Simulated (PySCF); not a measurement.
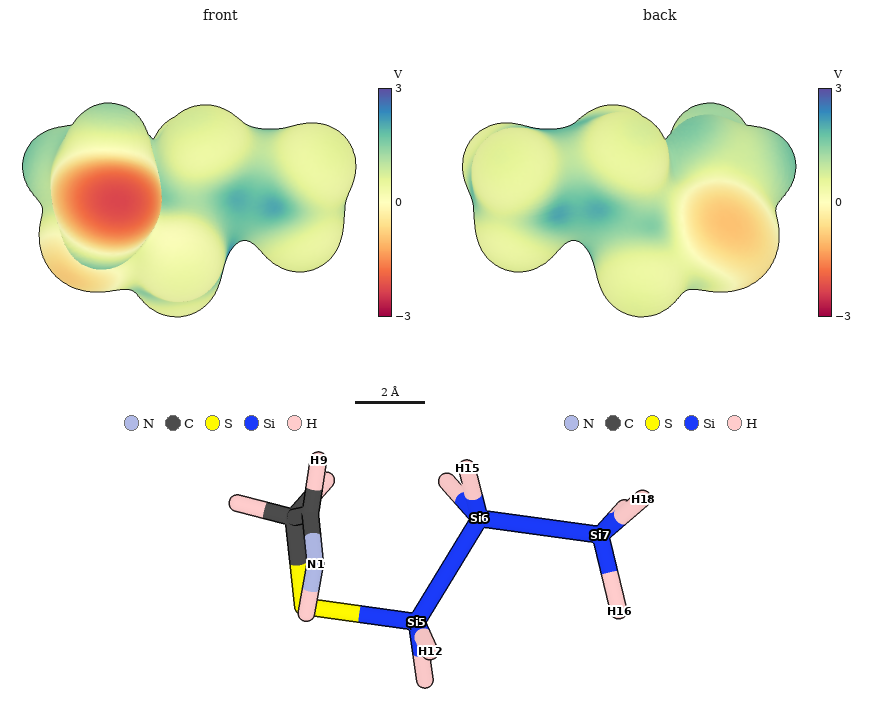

Figure. C$_{2}$H$_{11}$NSSi$_{3}$ (SMILES [H]/N=C\CS[SiH2][SiH2][SiH3]). The molecular electrostatic potential painted on the density surface at 0.004 e/bohr³, seen from the front and from behind; red is negative and blue positive. The bare structure is drawn below in the same view.

Geometry: GFN2-xTB.

Method: wB97X-D/def2-SVPD, SCF density, gas phase in PySCF.

```xyz
18

N    -2.4806   -0.9901    1.4938
C    -2.5216    0.0295    0.7737
C    -2.4137    0.1312   -0.7199
S    -1.7345   -1.3621   -1.5209
Si    0.3040   -1.3484   -0.7965
Si    1.1782    0.7997   -0.6766
Si    3.4654    0.8889   -0.3527
H    -2.3584   -1.8643    0.9784
H    -2.6685    0.9836    1.2757
H    -1.8092    0.9926   -1.0076
H    -3.4152    0.2583   -1.1375
H     0.2827   -2.0497    0.4883
H     0.9143   -2.2440   -1.7730
H     0.7768    1.5540   -1.8794
H     0.4723    1.5211    0.3997
H     4.0404   -0.4589   -0.3367
H     4.1503    1.6406   -1.4041
H     3.8086    1.5243    0.9188
```

Q: Where is the surface potential most negative and most positive?

A: The most negative region (about −2.2 V, or −51 kcal/mol for a unit charge) lies over N1, the most positive (about +2.1 V, or +48 kcal/mol for a unit charge) over Si5 and Si7. N1 is a likely acceptor of a hydrogen bond.

Q: What dipole moment does the calculation give?

A: Its dipole moment is 2.48 D.

Run time: the TDDFT wB97X-D/def2-SVPD run behind this (18 atoms in its input) took 2.3 min (wall time) on one thread of Arm Neoverse N1, with a peak memory of 1.1 GiB. The host was shared, so the time is rough.
